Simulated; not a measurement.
# HfO2 (model cell, started as CdI2 type): modes against epitaxial strain, part 2 of 3

Aim: how strain in the plane moves the zone-centre modes, gap and dielectric response of HfO2 (model cell, started as CdI2 type).

DFT PBEsol, scalar-relativistic, plane waves, PAW.

So far, gap on the k-mesh (eV): step 2 (rough relaxation) 4.69; step 3 (smearing width 0.02 eV, other force threshold) 4.77.

The structure was built from a prototype and need not be the compound's stable phase.

## Step 4: Relaxing to small forces for the phonons

Phonons need a cell at rest on their own settings, so the relaxation is repeated with tight tolerances on forces and stress, using the mesh and the filling of the phonon run that follows.

File input.yaml:

```yaml
crystal:
  lattice:
    - [3.2191591514, 0.0, 0.0]
    - [-1.6095795757, 2.7878736039, 0.0]
    - [0.0, 0.0, 5.1347023793]
  atoms:
    - { symbol: Hf, position: [0.0, 0.0, 0.0] }
    - { symbol: O, position: [0.3333333333, 0.6666666667, 0.1879374132] }
    - { symbol: O, position: [0.6666666667, 0.3333333333, 0.8120625868] }
kpoints:
  mp_grid: { grid: [9, 9, 4] }
hamiltonian:
  xc: pbesol
scf:
  occupations: { method: fixed }
output:
  forces: true
  stress: true
  eigenvalues: true
relax:
  adjacent_minimum: "off"
  f_tol: 0.001
  max_steps: 60
  cell: { stress_tol: 0.01 }
```

On the command line:

```
$ dft run input.yaml --threads 8 --pin off --max-ram 14336MiB --backend cpu --events-out ev --progress --plain --runs-dir out
```

Numbers of over 12 decimals in the logs are rounded to 6 here.

The program printed:

```text
[...]
Crystal: 3 atoms, lattice volume = 46.082 Å³
Basis set: ecut = 420 eV, 929 PW (Γ), exchange–correlation on 48×48×72 points (8 copies of the dense FFT grid, shifted against one another)
Bands: 23, of which v1, the nominal top of the filled ones, is band 19 counted from 1 (18 counted from 0)
Symmetry: 12 space group operations
[...]
k-points: 43 of 324
[...]
k-point 42: bands = [... 15 lower, 4.9939, 6.8266, 6.8266, 7.2080, 13.2152, 14.4374, 14.4374, 18.3182]
--- Relaxed structure (10 steps of the walk, 10 accepted, 5 SCFs on fresh bases) ---
[...]
cell:  # Å, volume = 46.8394 Å³
    - [3.219073, 0, 0.0]
    - [-1.609537, 2.787799, 0]
    - [0, 0, 5.219378]
  atoms:
    - { symbol: Hf, position: [0, 0, 0] }
    - { symbol: O, position: [0.333333, 0.666667, 0.184902] }
    - { symbol: O, position: [0.666667, 0.333333, 0.815098] }
[key lines of the parts left out:]
SCF converged after 7 iterations
Free energy (F): -16724.462842 eV
Fermi energy:    7.933725 eV
P = ⅓ Tr σ = 0.0062 GPa (0.062 kbar)
```

Elapsed: 30 s, on 8 threads of Arm Neoverse N1, shared host; peak memory 0.41 GiB; 80 s of CPU time.

The steps of the relaxation:

| step | energy less that of the first step (eV) | largest force component (eV/Å) | pressure (GPa) | volume (Å³) |
| --- | --- | --- | --- | --- |
| 1 | 0.0000 | 0.0016 | 0.02 | 46.08 |
| 2 | 0.0002 | 0.0015 | 0.00 | 46.14 |
| 3 | 0.0006 | 0.0003 | 0.01 | 46.24 |
| 4 | 0.0006 | 0.0001 | 0.00 | 46.24 |
| 5* | -0.0001 | 0.0001 | 0.02 | 46.24 |
| 6 | 0.0004 | 0.0003 | 0.00 | 46.39 |
| 7* | -0.0002 | 0.0003 | 0.02 | 46.39 |
| 8 | 0.0003 | 0.0003 | 0.01 | 46.52 |
| 9 | 0.0005 | 0.0001 | 0.00 | 46.56 |
| 10* | -0.0002 | 0.0001 | 0.01 | 46.56 |
| 11 | 0.0003 | 0.0000 | 0.01 | 46.70 |
| 12 | 0.0005 | 0.0000 | 0.00 | 46.73 |
| 13* | -0.0001 | 0.0001 | 0.00 | 46.73 |
| 14 | 0.0003 | 0.0007 | 0.00 | 46.84 |
| 15* | -0.0002 | 0.0007 | 0.01 | 46.84 |

Relaxation steps marked * repeat the geometry before them on a plane-wave basis chosen anew for their cell, so energy and pressure can jump there.

Forces are held to the 12 operations that the run works with; a distortion that breaks them can't arise in this run.

| conventional cell, symmetrised | before | after | change |
| --- | --- | --- | --- |
| a (Å) | 3.219 | 3.219 | -0.0 % |
| b (Å) | 3.219 | 3.219 | -0.0 % |
| c (Å) | 5.135 | 5.219 | +1.6 % |
| volume (Å³/atom) | 15.36 | 15.61 | +1.6 % |

The atoms that moved most (Å, as changes of fractional coordinates times the final cell):

| atom | dx | dy | dz | length |
| --- | --- | --- | --- | --- |
| O2 | 0.000 | 0.000 | -0.016 | 0.016 |
| O3 | 0.000 | 0.000 | 0.016 | 0.016 |

Final coordinates:

```
Hf O
1.0
     3.21907    0.00000    0.00000
    -1.60954    2.78780    0.00000
     0.00000    0.00000    5.21938
Hf O
1 2
Direct
  0.00000 0.00000 0.00000
  0.33333 0.66667 0.18490
  0.66667 0.33333 0.81510
```

This step gave:

| Item | Value |
| --- | --- |
| pressure | 0.006183 GPa |
| gap on the k-mesh | 4.791 eV |
| volume per atom | 15.61 Å³ |
| direct gap on mesh | 5.036 eV |

The largest force component left is 0.65 meV/Å and the pressure is 0.006 GPa, within the tolerances set. The cell now holds 15.61 Å³/atom.

## Step 5: Modes under strain, biaxial strain 0 %

The zone-centre modes at this strain show which mode softens. The response to a homogeneous field gives the Born charges and the dielectric tensor, and its change with displacement the Raman tensors.

File input.yaml:

```yaml
crystal:
  lattice:
    - [3.2190734633, 0.0, 0.0]
    - [-1.6095367316, 2.7877993959, 0.0]
    - [0.0, 0.0, 5.2193783254]
  atoms:
    - { symbol: Hf, position: [0.0, 0.0, 0.0] }
    - { symbol: O, position: [0.3333333333, 0.6666666667, 0.1849017656] }
    - { symbol: O, position: [0.6666666667, 0.3333333333, 0.8150982344] }
kpoints:
  mp_grid: { grid: [9, 9, 4] }
hamiltonian:
  xc: pbesol
scf:
  occupations: { method: fixed }
output:
  eigenvalues: true
phonons:
  method: dfpt
  dielectric: true
  rigid_motions: translations
  raman: true
```

The program printed:

```text
[...]
Crystal: 3 atoms, lattice volume = 46.839 Å³
Basis set: ecut = 420 eV, 941 PW (Γ), exchange–correlation on 48×48×72 points (8 copies of the dense FFT grid, shifted against one another)
Bands: 23, of which v1, the nominal top of the filled ones, is band 19 counted from 1 (18 counted from 0)
Symmetry: 12 space group operations
k-points: 95 of 324 (irreducible under 2 space group operations, time reversal used)
[...]
SCF iter   1: F=—  HF=-16724.486786 eV  |F-HF|=—  |Δ(HF+E_count)|=         —  Δρ=1.55e-2  dr2=9.85e-2  ethr=1.77e-3  ⟨swp⟩=4.3  Hψ=7481  notcnv=0  defer=178
[...]
SCF iter  10: F=-16724.462842 eV  HF=-16724.462842 eV  |F-HF|=4.37e-11  |Δ(HF+E_count)|=  4.44e-10  Δρ=1.95e-7  dr2=2.26e-11  ethr=1.00e-12  ⟨swp⟩=8.9  Hψ=12789  notcnv=0
SCF 1 converged in 10 iterations: F = -16724.462842 eV  dr2 = 2.26e-11
[...]
NSCF: frozen V_eff on 4 k-points
DFPT response loops at Γ: preconditioner auto → none (the input reference at scf.mixing.eps_inf says where Resta's filter doesn't serve); β = 0.50; Broyden in place of MSR1
── the response to a field inside a basis, on 10×10×6 k-points: an SCF that follows is theirs, and a resumed run solves both again ──
Bands: 20, of which v1, the nominal top of the filled ones, is band 19 counted from 1 (18 counted from 0)
k-points: 165 of 600 (irreducible under 4 space group operations)
[...]
Eigensolver: Dense (165 Hₖ)
SCF iter   1: F=—  HF=-16724.467295 eV  |F-HF|=—  |Δ(HF+E_count)|=         —  Δρ=5.88e-4  dr2=2.46e-5  ethr=1.00e-1
[...]
SCF iter   8: F=-16724.467295 eV  HF=-16724.467295 eV  |F-HF|=7.28e-12  |Δ(HF+E_count)|=  5.09e-11  Δρ=1.10e-7  dr2=1.82e-11  ethr=1.00e-12
SCF 1 converged in 8 iterations: F = -16724.467295 eV  dr2 = 1.82e-11
[...]
SCF converged after 10 iterations
Free energy (F): -16724.462842 eV
[...]
Internal energy: -16724.462842 eV  (E = F + TS)
E sigma→0 (E₀):  -16724.462842 eV
Fermi energy:    7.933722 eV
[...]
--- Band table (eV; the first three rows and the last of 95) ---
  k-point 0: bands = [... 15 lower, 4.3700, 7.6144, 7.7312, 7.7312, 13.0966, 13.0966, 13.2059, 15.7550]
  k-point 1: bands = [... 15 lower, 4.5515, 7.3014, 7.7230, 7.7230, 13.0844, 13.0844, 13.5833, 15.8298]
  k-point 2: bands = [... 15 lower, 4.7723, 6.9599, 7.7146, 7.7146, 13.0722, 13.0722, 14.0235, 15.9968]
  k-point 94: bands = [... 15 lower, 5.4421, 6.4490, 6.7286, 7.7866, 13.5522, 13.7965, 14.7790, 16.7440]
--- Phonons (Γ-DFPT): 4 representative perturbations + reference, on 95 of 324 k-points (Σ response iterations 16) ---
  k mesh reduced under 2 symmetry operations, with k and −k counted as one. Each operation leaves every solved perturbation unchanged. A smaller set is not considered because the run solves the response to a homogeneous field
  ASR residual: 8.379e-5 → 0.000e0 eV/Å²; symmetrization residual: 1.794e-5 eV/Å²
  ASR residual per site (eV/Å²): 4.53e-5 8.38e-5 8.38e-5
  Γ frequencies (cm⁻¹): 0.00 0.00 0.00 276.20 276.20 458.74 521.49 521.49 548.80
  ε∞ (high-frequency dielectric tensor):
        4.409218    -0.000000    -0.000000
       -0.000000     4.409218     0.000000
       -0.000000     0.000000     2.298077
  ε⁰ (static dielectric tensor: ions relaxed, cell fixed):
       23.482041     0.000000    -0.000000
        0.000000    23.482041    -0.000000
       -0.000000    -0.000000     3.086175
  ε⁰ − ε∞ (ionic part):
       19.072823     0.000000    -0.000000
        0.000000    19.072823    -0.000000
       -0.000000    -0.000000     0.788098
  softest optical mode at Γ: 276.20 cm⁻¹; the repairs (sum rule, projections) moved no ω² at Γ by more than (2.04 cm⁻¹)²
  Born effective charges Z* (e; rows j = field, columns β = displacement):
    site 0:
         6.13019   -0.00000   -0.00000
        -0.00000    6.13019    0.00000
        -0.00000    0.00000    2.06969
    site 1:
        -3.06509    0.00000    0.00000
         0.00000   -3.06509   -0.00000
         0.00000   -0.00000   -1.03484
    site 2:
        -3.06509    0.00000    0.00000
         0.00000   -3.06509   -0.00000
         0.00000   -0.00000   -1.03484
  Z* charge neutrality: 8.996e-5 e pre-enforcement
  k-mesh period / interband length: 29.0 Å / 1.38 Å = 20.99 at k = (0.0000, 0.0000, 0.0000), direct gap 5.365 eV — 14 or more, which is no proof of convergence
  Raman tensors (in the event stream and the table raman_tensors.tsv): an entry may err by 9.2e-3 Å², one of the second-order susceptibility by 1.2e-20 pm/V (basis, points and sum rule); their sum over the sites missed zero by 4.441e-16 Å² ahead of its enforcement
  optical modes at Γ without the LO–TO term, one row a degenerate level:
      ω (cm⁻¹)  modes    IR ((D/Å)²/amu)  static Raman (Å⁴/amu)  depolarisation
        276.20      2            63.9045                 0.0000               —
        458.74      1             3.6422                 0.0000               —
        521.49      2             0.0000                47.0457           0.750
        548.80      1             0.0000                28.5721           0.001
  optical modes at Γ + LO–TO along q̂ = [1.0000, 0.0000, 0.0000]:
      ω (cm⁻¹)  modes    IR ((D/Å)²/amu)  static Raman (Å⁴/amu)  depolarisation
        276.20      1            31.9523                 0.0000               —
        458.74      1             3.6422                 0.0000               —
        521.49      2             0.0000                47.0457           0.750
        548.80      1             0.0000                28.5721           0.001
        637.39      1            31.9523                 0.0000               —
  optical modes at Γ + LO–TO along q̂ = [0.0000, 1.0000, 0.0000]:
      ω (cm⁻¹)  modes    IR ((D/Å)²/amu)  static Raman (Å⁴/amu)  depolarisation
        276.20      1            31.9523                 0.0000               —
        458.74      1             3.6422                 0.0000               —
        521.49      2             0.0000                47.0457           0.750
        548.80      1             0.0000                28.5721           0.001
        637.39      1            31.9523                 0.0000               —
  optical modes at Γ + LO–TO along q̂ = [0.0000, 0.0000, 1.0000]:
      ω (cm⁻¹)  modes    IR ((D/Å)²/amu)  static Raman (Å⁴/amu)  depolarisation
        276.20      2            63.9045                 0.0000               —
        521.49      2             0.0000                47.0457           0.750
        531.61      1             3.6422                 0.0000               —
        548.80      1             0.0000                28.5721           0.001
```

The job ended after 7 min (8 threads; peak memory 2 GiB).

Numbers from this step:

| Property | Result |
| --- | --- |
| sum-rule residual before enforcement | 8.38e-5 eV/Å² |
| miss of the charge sum rule | 9.00e-5 e |
| point group | -3m |
| highest optical mode at the zone centre (no LO-TO term) | 548.8 cm⁻¹ |
| lowest optical zone-centre mode | 276.2 cm⁻¹ |
| mean high-frequency dielectric constant | 3.706 |
| largest Born charge (third of the trace) | 4.777 e |
| mean static dielectric constant | 16.68 |
| top of the zone-centre spectrum with the field | 637.4 cm⁻¹ |

Without the LO-TO term. Patterns of degenerate modes are one choice out of their space. The modes at Γ (shares of kinetic energy by element, %):

| mode | frequency (cm⁻¹) | symmetry | Hf % | O % |
| --- | --- | --- | --- | --- |
| 1 | 0.0 | acoustic | 85 | 15 |
| 2 | 0.0 | acoustic | 85 | 15 |
| 3 | 0.0 | acoustic | 85 | 15 |
| 4 | 276.2 | Eu | 15 | 85 |
| 5 | 276.2 | Eu | 15 | 85 |
| 6 | 458.7 | A2u | 15 | 85 |
| 7 | 521.5 | Eg | 0 | 100 |
| 8 | 521.5 | Eg | 0 | 100 |
| 9 | 548.8 | A1g | 0 | 100 |

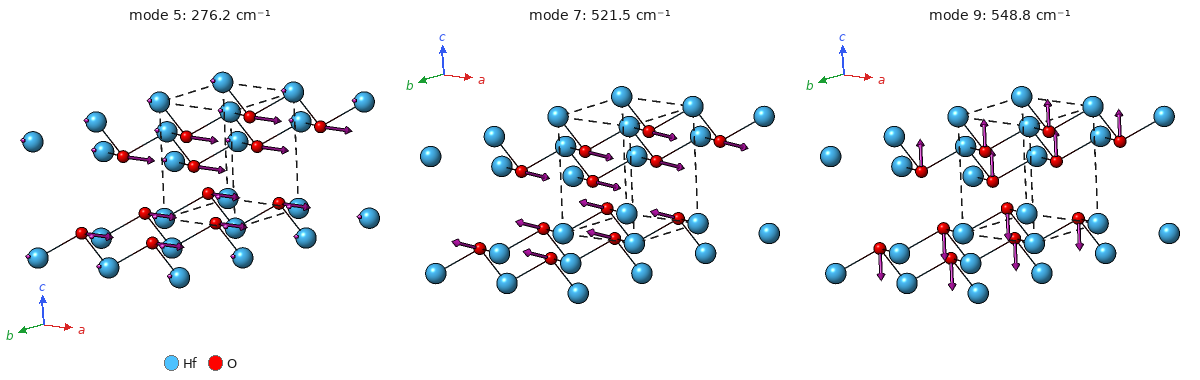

Displacement patterns of modes 5, 7 and 9 at Γ; arrows are exaggerated. Bonds to atoms that aren't drawn are left out. 2×3×1 cells are drawn. Some periodic images of atoms are drawn too.

High-frequency dielectric tensor:

```
4.41 0.00 0.00
0.00 4.41 0.00
0.00 0.00 2.30
```

Born charge (rows field, columns displacement) (e), principal values of the symmetric part by kind of site:

| atom | atoms with these values | low | middle | high | mean |
| --- | --- | --- | --- | --- | --- |
| Hf1 | 1 | 2.07 | 6.13 | 6.13 | 4.78 |
| O2 | 2 | -3.07 | -3.07 | -1.03 | -2.39 |

In full for Hf1:

```
6.13 0.00 0.00
0.00 6.13 0.00
0.00 0.00 2.07
```

At this strain the lowest optical mode is real, 276 cm⁻¹, and the highest optical one lies at 549 cm⁻¹.

## Step 6: Relaxing under biaxial strain, biaxial strain -4 %

The plane of a and b is compressed by 4 % and clamped, as on a substrate, and the third edge and the atoms relax.

File input.yaml:

```yaml
crystal:
  lattice:
    - [3.0903105248, 0.0, 0.0]
    - [-1.5451552624, 2.67628742, 0.0]
    - [0.0, 0.0, 5.2193783254]
  atoms:
    - { symbol: Hf, position: [0.0, 0.0, 0.0] }
    - { symbol: O, position: [0.3333333333, 0.6666666667, 0.1849017656] }
    - { symbol: O, position: [0.6666666667, 0.3333333333, 0.8150982344] }
kpoints:
  mp_grid: { grid: [9, 9, 4] }
hamiltonian:
  xc: pbesol
scf:
  occupations: { method: fixed }
output:
  forces: true
  stress: true
  eigenvalues: true
relax:
  adjacent_minimum: "off"
  f_tol: 0.001
  max_steps: 60
  cell: { stress_tol: 0.02, fix: [a, b, gamma] }
```

The program printed:

```text
[...]
Crystal: 3 atoms, lattice volume = 43.167 Å³
Basis set: ecut = 420 eV, 845 PW (Γ), exchange–correlation on 48×48×72 points (8 copies of the dense FFT grid, shifted against one another)
Bands: 23, of which v1, the nominal top of the filled ones, is band 19 counted from 1 (18 counted from 0)
Symmetry: 12 space group operations
[...]
k-points: 43 of 324
[...]
k-point 42: bands = [... 15 lower, 5.6465, 7.1519, 7.1519, 7.7545, 14.3365, 15.2125, 15.2125, 19.8766]
--- Relaxed structure (11 steps of the walk, 11 accepted, 6 SCFs on fresh bases) ---
[...]
cell:  # Å, volume = 44.3350 Å³
    - [3.090311, 0, 0]
    - [-1.545155, 2.676287, 0]
    - [0, 0, 5.360582]
  atoms:
    - { symbol: Hf, position: [0, 0, 0] }
    - { symbol: O, position: [0.333333, 0.666667, 0.191717] }
    - { symbol: O, position: [0.666667, 0.333333, 0.808283] }
[key lines of the parts left out:]
SCF converged after 7 iterations
Free energy (F): -16724.264602 eV
Fermi energy:    8.463493 eV
P = ⅓ Tr σ = 11.8676 GPa (118.676 kbar)
```

Run time: 33 s. Hardware: 8 threads; peak memory 0.41 GiB.

Step by step:

| step | energy less that of the first step (eV) | largest force component (eV/Å) | pressure (GPa) | volume (Å³) |
| --- | --- | --- | --- | --- |
| 1 | 0.0000 | 1.3114 | 20.62 | 43.17 |
| 2 | -0.0792 | 0.1735 | 11.08 | 43.25 |
| 3 | -0.0808 | 0.0056 | 12.16 | 43.22 |
| 4 | -0.0806 | 0.0001 | 12.16 | 43.27 |
| 5 | -0.0803 | 0.0009 | 12.12 | 43.37 |
| 6* | -0.0813 | 0.0009 | 12.17 | 43.37 |
| 7 | -0.0805 | 0.0009 | 12.10 | 43.56 |
| 8 | -0.0800 | 0.0004 | 12.06 | 43.67 |
| 9* | -0.0813 | 0.0006 | 12.07 | 43.67 |
| 10 | -0.0805 | 0.0007 | 12.00 | 43.89 |
| 11* | -0.0813 | 0.0008 | 12.00 | 43.89 |
| 12 | -0.0806 | 0.0008 | 11.94 | 44.07 |
| 13* | -0.0814 | 0.0008 | 11.95 | 44.07 |
| 14 | -0.0808 | 0.0003 | 11.90 | 44.23 |
| 15* | -0.0814 | 0.0003 | 11.90 | 44.23 |
| 16 | -0.0810 | 0.0003 | 11.86 | 44.34 |
| 17* | -0.0815 | 0.0003 | 11.87 | 44.34 |

Relaxation steps marked * repeat the geometry before them on a plane-wave basis chosen anew for their cell, so energy and pressure can jump there.

Forces are held to the 12 operations that the run works with; a distortion that breaks them can't arise in this run.

| conventional cell, symmetrised | before | after | change |
| --- | --- | --- | --- |
| a (Å) | 3.090 | 3.090 | -0.0 % |
| b (Å) | 3.090 | 3.090 | -0.0 % |
| c (Å) | 5.219 | 5.361 | +2.7 % |
| volume (Å³/atom) | 14.39 | 14.78 | +2.7 % |

The atoms that moved most (Å, as changes of fractional coordinates times the final cell):

| atom | dx | dy | dz | length |
| --- | --- | --- | --- | --- |
| O2 | 0.000 | 0.000 | 0.037 | 0.037 |
| O3 | 0.000 | 0.000 | -0.037 | 0.037 |

Final coordinates:

```cif
data_structure
_symmetry_space_group_name_H-M 'P 1'
_symmetry_Int_Tables_number 1
_cell_length_a 3.0903
_cell_length_b 3.0903
_cell_length_c 5.3606
_cell_angle_alpha 90.000
_cell_angle_beta 90.000
_cell_angle_gamma 120.000
_cell_volume 44.34
loop_
_atom_site_label
_atom_site_type_symbol
_atom_site_fract_x
_atom_site_fract_y
_atom_site_fract_z
_atom_site_occupancy
Hf1 Hf 0.00000 0.00000 0.00000 1
O2 O 0.33333 0.66667 0.19172 1
O3 O 0.66667 0.33333 0.80828 1
```

The clamped plane carries a mean stress of 17.79 GPa, while the normal stress is relaxed to 0.02 GPa.

## Step 7: Modes under strain, biaxial strain -4 %

The zone-centre modes at this strain show which mode softens. The response to a homogeneous field gives the Born charges and the dielectric tensor, and its change with displacement the Raman tensors.

File input.yaml:

```yaml
crystal:
  lattice:
    - [3.0903105248, 0.0, 0.0]
    - [-1.5451552624, 2.67628742, 0.0]
    - [0.0, 0.0, 5.3605815514]
  atoms:
    - { symbol: Hf, position: [0.0, 0.0, 0.0] }
    - { symbol: O, position: [0.3333333333, 0.6666666667, 0.1917172164] }
    - { symbol: O, position: [0.6666666667, 0.3333333333, 0.8082827836] }
kpoints:
  mp_grid: { grid: [9, 9, 4] }
hamiltonian:
  xc: pbesol
scf:
  occupations: { method: fixed }
output:
  eigenvalues: true
phonons:
  method: dfpt
  dielectric: true
  rigid_motions: translations
  raman: true
```

The program printed:

```text
[...]
Crystal: 3 atoms, lattice volume = 44.335 Å³
Basis set: ecut = 420 eV, 893 PW (Γ), exchange–correlation on 48×48×72 points (8 copies of the dense FFT grid, shifted against one another)
Bands: 23, of which v1, the nominal top of the filled ones, is band 19 counted from 1 (18 counted from 0)
Symmetry: 12 space group operations
k-points: 95 of 324 (irreducible under 2 space group operations, time reversal used)
[...]
666.03      1            30.3901                 0.0000               —
  optical modes at Γ + LO–TO along q̂ = [0.0000, 0.0000, 1.0000]:
      ω (cm⁻¹)  modes    IR ((D/Å)²/amu)  static Raman (Å⁴/amu)  depolarisation
        327.75      2            60.7802                 0.0000               —
        542.95      2             0.0000                36.6967           0.750
        578.34      1             3.3838                 0.0000               —
        585.75      1             0.0000                54.6779           0.006
[key lines of the parts left out:]
SCF converged after 10 iterations
Free energy (F): -16724.264602 eV
Fermi energy:    8.463494 eV
```

It took 6.8 min on 8 threads; peak memory 2.1 GiB; 40 min of CPU time.

At this strain the lowest optical mode is real, 328 cm⁻¹, and the highest optical one lies at 586 cm⁻¹.

(Part 2 of 3 ends here.)

[Logs are printed without paths, hosts, clocks, repeated set-up lines and the standing remarks that a program may print on its own settings, such as how far it seeks lower states.]

[Hosts, paths, dates, database ids (printed as entryN), source tags and the programs' standing remarks are cut or masked in the printed files.]
